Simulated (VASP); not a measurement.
**Potential calculation of TaN**

TaN (Fm-3m, 2 atoms in the cell), computed with Kohn-Sham DFT of a periodic cell, PBEsol, VASP PAW PBE potentials, recommended, no spin polarisation (VASP 6.6.1).

The structure was built on a prototype by a generator; it need not be a known phase.

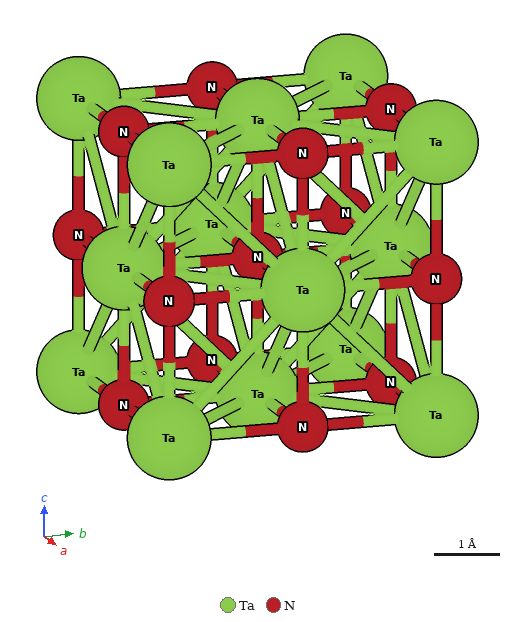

The structure (ball-and-stick view of the cell 4 times as large as that of the calculation, set on its symmetry axes, seen slightly off an axis).

INCAR
```
ALGO = Normal
EDIFF = 1E-6
ENCUT = 520
GGA = PS
ISIF = 2
ISMEAR = 1
LASPH = T
LCHARG = T
LREAL = F
LVHAR = T
LWAVE = F
NELM = 100
PREC = Accurate
SIGMA = 0.1
```

KPOINTS
```
k-points
0
Gamma
  16 16 16
```

POSCAR
```
TaN                                     
1.0
    0.0000000000      2.1896868004      2.1896868004
    2.1896868004      0.0000000000      2.1896868004
    2.1896868004      2.1896868004     -0.0000000000
  Ta              N             
     1     1
Direct
     0.0000000000000000    0.0000000000000000    0.0000000000000000
     0.5000000000000000    0.5000000000000000    0.5000000000000000
```

Run on 1 thread of Intel Xeon (Granite Rapids), 64 GiB of memory available, shared host.

Launch command:
```bash
cat potpaw_PBE.64/Ta_pv/POTCAR potpaw_PBE.64/N/POTCAR > POTCAR
mpirun -np 1 vasp_std > vasp.out
```

OSZICAR
```
N       E                     dE             d eps       ncg     rms          rms(c)
DAV:   1     0.986350830882E+02    0.98635E+02   -0.90988E+03  3480   0.139E+03
DAV:   2    -0.219931233151E+02   -0.12063E+03   -0.11512E+03  4104   0.348E+02
DAV:   3    -0.259526199908E+02   -0.39595E+01   -0.38520E+01  4364   0.607E+01
DAV:   4    -0.260016753176E+02   -0.49055E-01   -0.48908E-01  3948   0.623E+00
DAV:   5    -0.260022112382E+02   -0.53592E-03   -0.53582E-03  4340   0.526E-01    0.250E+01
DAV:   6    -0.233392831753E+02    0.26629E+01   -0.10840E+01  4088   0.315E+01    0.108E+01
DAV:   7    -0.232457990738E+02    0.93484E-01   -0.41416E-01  3788   0.606E+00    0.702E+00
DAV:   8    -0.232124839028E+02    0.33315E-01   -0.12751E-01  4252   0.350E+00    0.101E+00
DAV:   9    -0.232087641030E+02    0.37198E-02   -0.16776E-02  4008   0.107E+00    0.294E-01
DAV:  10    -0.232086461458E+02    0.11796E-03   -0.15611E-03  4060   0.419E-01    0.125E-01
DAV:  11    -0.232085541729E+02    0.91973E-04   -0.25364E-04  4056   0.137E-01    0.188E-02
DAV:  12    -0.232085542423E+02   -0.69407E-07   -0.95502E-06  3792   0.303E-02
   1 F= -.23208554E+02 E0= -.23208221E+02  d E =-.998944E-03
```

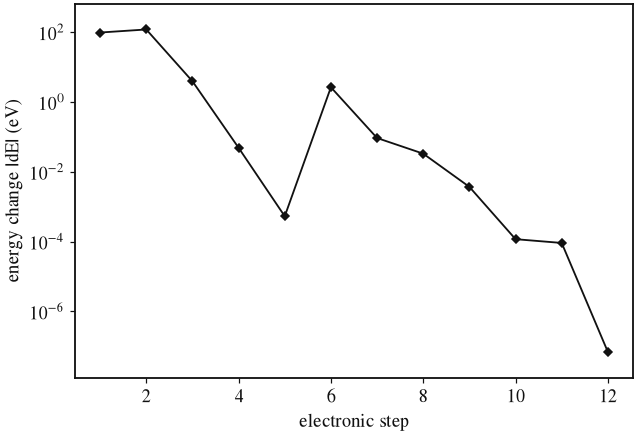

Convergence of the self-consistent field: energy change |dE| against the electronic step. It takes 12 electronic steps. The density is held fixed in the first few steps, and dE rises again when its update begins.

Parts of OUTCAR
```
EDIFF = 1E-6
   ENCUT = 520
   GGA = PS
   ISIF = 2
   ISMEAR = 1
   LASPH = T
   LREAL = F
   NELM = 100
   PREC = Accurate

 ion  position               nearest neighbor table
   1  0.000  0.000  0.000-   2 2.19   2 2.19   2 2.19   2 2.19   2 2.19   2 2.19
   2  0.500  0.500  0.500-   1 2.19   1 2.19   1 2.19   1 2.19   1 2.19   1 2.19

  LATTYP: Found a face centered cubic cell.
 ALAT       =     4.3793736008

  Lattice vectors:

 A1 = (   0.0000000000,   2.1896868004,   2.1896868004)
 A2 = (   2.1896868004,   0.0000000000,   2.1896868004)
 A3 = (   2.1896868004,   2.1896868004,   0.0000000000)

Analysis of symmetry for initial positions (statically):
=====================================================================
 Subroutine PRICEL returns:
 Original cell was already a primitive cell.

 Routine SETGRP: Setting up the symmetry group for a
 face centered cubic supercell.

 Subroutine GETGRP returns: Found 48 space group operations
 (whereof 48 operations were pure point group operations)
 out of a pool of 48 trial point group operations.

The static configuration has the point symmetry O_h .

Analysis of symmetry for dynamics (positions and initial velocities):
=====================================================================
 Subroutine PRICEL returns:
 Original cell was already a primitive cell.

 Routine SETGRP: Setting up the symmetry group for a
 face centered cubic supercell.

 Subroutine GETGRP returns: Found 48 space group operations
 (whereof 48 operations were pure point group operations)
 out of a pool of 48 trial point group operations.

The dynamic configuration has the point symmetry O_h .

 Subroutine INISYM returns: Found 48 space group operations
 (whereof 48 operations are pure point group operations),
 and found     1 'primitive' translations

----------------------------------------------------------------------------------------

                                     Primitive cell

  volume of cell :      20.9979

  direct lattice vectors                    reciprocal lattice vectors
     0.000000000  2.189686800  2.189686800    -0.228343158  0.228343158  0.228343158
     2.189686800  0.000000000  2.189686800     0.228343158 -0.228343158  0.228343158
     2.189686800  2.189686800  0.000000000     0.228343158  0.228343158 -0.228343158

  length of vectors
     3.096684770  3.096684770  3.096684770     0.395501952  0.395501952  0.395501952

  position of ions in fractional coordinates (direct lattice)
     0.000000000  0.000000000  0.000000000
     0.500000000  0.500000000  0.500000000

  ion indices of the primitive-cell ions
   primitive index   ion index
                 1           1
                 2           2

----------------------------------------------------------------------------------------

 KPOINTS: k-points

Automatic generation of k-mesh.
 Grid dimensions read from file:
 generate k-points for:   16   16   16

 Generating k-lattice:

  Cartesian coordinates                     Fractional coordinates (reciprocal lattice)
    -0.014271447  0.014271447  0.014271447     0.062500000  0.000000000  0.000000000
     0.014271447 -0.014271447  0.014271447     0.000000000  0.062500000  0.000000000
     0.014271447  0.014271447 -0.014271447     0.000000000  0.000000000  0.062500000

  Length of vectors
     0.024718872  0.024718872  0.024718872

  Shift w.r.t. Gamma in fractional coordinates (k-lattice)
     0.000000000  0.000000000  0.000000000

 Subroutine IBZKPT returns following result:
 ===========================================

 Found    145 irreducible k-points:

 Following reciprocal coordinates:
            Coordinates               Weight
  0.000000  0.000000  0.000000      1.000000
  0.062500  0.000000  0.000000      8.000000
  0.125000  0.000000  0.000000      8.000000
  0.187500  0.000000  0.000000      8.000000
  0.250000  0.000000  0.000000      8.000000
  0.312500  0.000000  0.000000      8.000000
  0.375000  0.000000  0.000000      8.000000
  0.437500  0.000000  0.000000      8.000000
  0.500000  0.000000  0.000000      4.000000
  0.062500  0.062500  0.000000      6.000000
  0.125000  0.062500  0.000000     24.000000
  0.187500  0.062500  0.000000     24.000000
  0.250000  0.062500  0.000000     24.000000
  0.312500  0.062500  0.000000     24.000000
  0.375000  0.062500  0.000000     24.000000
  0.437500  0.062500  0.000000     24.000000
  0.500000  0.062500  0.000000     24.000000
 -0.437500  0.062500  0.000000     24.000000
 -0.375000  0.062500  0.000000     24.000000
 -0.312500  0.062500  0.000000     24.000000
 -0.250000  0.062500  0.000000     24.000000
 -0.187500  0.062500  0.000000     24.000000
 -0.125000  0.062500  0.000000     24.000000
 -0.062500  0.062500  0.000000     12.000000
 [... further k-points ...]
   k-points           NKPTS =    145   k-points in BZ     NKDIM =    145   number of bands    NBANDS=     12
   number of dos      NEDOS =    301   number of ions     NIONS =      2
   total plane-waves  NPLWV =  13824
   dimension x,y,z NGX =    24 NGY =   24 NGZ =   24
   dimension x,y,z NGXF=    48 NGYF=   48 NGZF=   48
   ions per type =               1   1
   NGX,Y,Z   is equivalent  to a cutoff of  12.88, 12.88, 12.88 a.u.
   NGXF,Y,Z  is equivalent  to a cutoff of  25.77, 25.77, 25.77 a.u.
 SYSTEM =  unknown system
   PREC   = accura    normal or accurate (medium, high low for compatibility)
   ISTART =      0    job   : 0-new  1-cont  2-samecut
   ICHARG =      2    charge: 1-file 2-atom 10-const
   ISPIN  =      1    spin polarized calculation?
   LNONCOLLINEAR =      F non collinear calculations
   LSORBIT =      F    spin-orbit coupling
   LASPH  =      T    aspherical Exc in radial PAW
   ENCUT  =  520.0 eV  38.22 Ry    6.18 a.u.   5.76  5.76  5.76*2*pi/ulx,y,z
   NELM   =    100;   NELMIN=  2; NELMDL= -5     # of ELM steps
   EDIFF  = 0.1E-05   stopping-criterion for ELM
   LREAL  =      F    real-space projection
   EDIFFG = 0.1E-04   stopping-criterion for IOM
   NSW    =      0    number of steps for IOM
   IBRION =     -1    ionic relax: 0-MD 1-quasi-New 2-CG
   NFREE  =      0    steps in history (QN), initial steepest desc. (CG)
   ISIF   =      2    stress and relaxation
   ISYM   =      2    0-nonsym 1-usesym 2-fastsym
   POTIM  = 0.5000    time-step for ionic-motion
   TEBEG  =    0.0;   TEEND  =   0.0 temperature during run
   PSTRESS=    0.0 pullay stress
   NELECT =      16.0000    total number of electrons
   NUPDOWN=      -1.0000    fix difference up-down
   EMIN   =  10.00;   EMAX   =-10.00  energy-range for DOS
   EFERMI =   0.00;   METHOD = LEGACY
   ISMEAR =     1;   SIGMA  =   0.10  broadening in eV -4-tet -1-fermi 0-gaus
   EFERMI_NEDOS =   21; number of points for ismear=-14 and -15
   IALGO  =     38    algorithm
   IMIX   =      4    mixing-type and parameters
     AMIX     =   0.40;   BMIX     =  1.00
     AMIX_MAG =   1.60;   BMIX_MAG =  1.00
  volume/ion in A,a.u.               =      10.50        70.85
  Fermi-wavevector in a.u.,A,eV,Ry     =   1.495281  2.825671 30.420795  2.235865
  Thomas-Fermi vector in A             =   2.607446
   LORBIT       =      0    0 simple, 1 ext, 2 COOP (PROOUT), +10 PAW based schemes
   GGA     = PS    functional components
   LHFCALC =     F    Hartree Fock is set to
   AEXX    =    0.0000 exact exchange contribution
   IVDW    =     0    specifies the selected vdW correction
   LEPSILON=     F    determine dielectric tensor
   LRPA    =     F    only Hartree local field effects (RPA)
 non-spin polarized calculation
 Methfessel and Paxton  Order N= 1 SIGMA  =   0.10
  energy-cutoff  :      520.00
  volume of cell :       21.00
 maximum number of plane-waves:       588
   NGX = 11   NGY = 11   NGZ = 11

 number of electron      16.0000001 magnetization

 Free energy of the ion-electron system (eV)
  ---------------------------------------------------
  ext. energy  EPLUGINS =         0.00000000
  ---------------------------------------------------
  free energy    TOTEN  =       -23.20855424 eV

  energy without entropy =      -23.20755530  energy(sigma->0) =      -23.20822126

 E-fermi :   9.5105     XC(G=0): -13.6586     alpha+bet :-15.5453

 val. band max:        9.5019986733   @ k =  -0.2500   0.3750   0.1250
 cond. band min:       9.5161374753   @ k =  -0.3125   0.3125   0.1250
 fundamental gap:      0.0141388020
 Fermi energy:         9.5104809597

 k-point     1 :       0.0000    0.0000    0.0000
  band No.  band energies     occupation
      1     -26.1616      2.00000
      2     -26.1616      2.00000
      3     -26.1616      2.00000
      4      -9.3921      2.00000
      5       5.6888      2.00000
      6       5.6888      2.00000
      7       5.6888      2.00000
      8       7.3554      2.00000
      9       7.3554      2.00000
     10       7.3554      2.00000
     11       9.5482      0.40897
     12      11.1711     -0.00000

 k-point     2 :       0.0625    0.0000    0.0000
  band No.  band energies     occupation
      1     -26.1989      2.00000
      2     -26.1649      2.00000
      3     -26.1649      2.00000
      4      -9.2934      2.00000
      5       5.1645      2.00000
      6       5.3345      2.00000
      7       5.3345      2.00000
      8       7.5179      2.00000
      9       7.5179      2.00000
     10       7.5938      2.00000
     11       9.9538     -0.00000
     12       9.9538     -0.00000

 k-point     3 :       0.1250    0.0000    0.0000
  band No.  band energies     occupation
      1     -26.3039      2.00000
      2     -26.1745      2.00000
      3     -26.1745      2.00000
      4      -9.0081      2.00000
      5       4.1108      2.00000
      6       4.6083      2.00000
      7       4.6083      2.00000
      8       7.8931      2.00000
      9       7.8931      2.00000
     10       7.9420      2.00000
     11      10.9346     -0.00000
     12      10.9346     -0.00000

 k-point     4 :       0.1875    0.0000    0.0000
  band No.  band energies     occupation
      1     -26.4570      2.00000
      2     -26.1887      2.00000
      3     -26.1887      2.00000
      4      -8.5672      2.00000
      5       2.9362      2.00000
      6       3.8405      2.00000
      7       3.8405      2.00000
      8       8.2903      2.00000
      9       8.4292      2.00000
     10       8.4292      2.00000
     11      12.1741      0.00000
     12      12.1741      0.00000

 k-point     5 :       0.2500    0.0000    0.0000
  band No.  band energies     occupation
      1     -26.6320      2.00000
      2     -26.2054      2.00000
      3     -26.2054      2.00000
      4      -8.0170      2.00000
      5       1.7849      2.00000
      6       3.1521      2.00000
      7       3.1521      2.00000
      8       8.7332      2.00000
      9       9.1083      2.00000
     10       9.1083      2.00000
     11      13.4989      0.00000
     12      13.4989      0.00000

 [... the levels of 18 k-points are left out ...]

 k-point    24 :      -0.0625    0.0625    0.0000
  band No.  band energies     occupation
      1     -26.2506      2.00000
      2     -26.1850      2.00000
      3     -26.1638      2.00000
      4      -9.1345      2.00000
      5       4.4558      2.00000
      6       4.7712      2.00000
      7       5.1206      2.00000
      8       7.5333      2.00000
      9       7.7678      2.00000
     10       8.0775      2.00000
     11       9.9873     -0.00000
     12      10.8657     -0.00000

 [... further k-points ...]

------------------------ aborting loop because EDIFF is reached ----------------------------------------

  FORCE on cell =-STRESS in cart. coord.  units (eV):
  Direction    XX          YY          ZZ          XY          YZ          ZX
  --------------------------------------------------------------------------------------
  -------------------------------------------------------------------------------------
  Total        0.0128793      0.0128793      0.0128793      0.0000000      0.0000000      0.0000000
  in kB        0.9827170      0.9827170      0.9827170      0.0000000      0.0000000      0.0000000
  external PRESSURE =       0.9827170 kB  Pullay stress =       0.0000000 kB

 VOLUME and BASIS-vectors are now :
 -----------------------------------------------------------------------------
  energy-cutoff  :      520.00
  volume of cell :       21.00
      direct lattice vectors                 reciprocal lattice vectors
     0.000000000  2.189686800  2.189686800    -0.228343158  0.228343158  0.228343158
     2.189686800  0.000000000  2.189686800     0.228343158 -0.228343158  0.228343158
     2.189686800  2.189686800  0.000000000     0.228343158  0.228343158 -0.228343158

 POSITION                                       TOTAL-FORCE (eV/Angst)
 -----------------------------------------------------------------------------------
      0.00000      0.00000      0.00000        -0.000000      0.000000     -0.000000
      2.18969      2.18969      2.18969         0.000000     -0.000000      0.000000
 -----------------------------------------------------------------------------------
    total drift:                                0.000000     -0.000000     -0.000000

  FREE ENERGIE OF THE ION-ELECTRON SYSTEM (eV)
  ---------------------------------------------------
  free  energy   TOTEN  =       -23.2085542423 eV

  energy  without entropy=      -23.2075552980  energy(sigma->0) =      -23.20822126
```

CONTCAR
```
TaN
   1.00000000000000
     0.0000000000000000    2.1896868004000001    2.1896868004000001
     2.1896868004000001    0.0000000000000000    2.1896868004000001
     2.1896868004000001    2.1896868004000001    0.0000000000000000
  Ta              N
     1     1
Direct
     0.0000000000000000    0.0000000000000000    0.0000000000000000
     0.5000000000000000    0.5000000000000000    0.5000000000000000

  0.00000000E+00  0.00000000E+00  0.00000000E+00
  0.00000000E+00  0.00000000E+00  0.00000000E+00
```

Results in brief

```json
{"quantity": "outcome", "value": "converged"}
{"quantity": "space group (tolerance 0.01 Å)", "value": "Fm-3m (225)"}
{"quantity": "electrons treated", "value": "16"}
{"quantity": "free energy", "value": "−23.2086 eV"}
{"quantity": "Fermi energy of the self-consistent step", "value": "9.510 eV"}
{"quantity": "gap on the k-point mesh", "value": "none (metallic)"}
{"quantity": "pressure", "value": "0.10 GPa"}
{"quantity": "largest force (length of the vector)", "value": "under 0.001 eV/Å"}
{"quantity": "wall time", "value": "9.4 s"}
{"quantity": "peak memory", "value": "0.17 GiB"}
```

Notes

Spin–orbit coupling is left out, which matters for Ta.
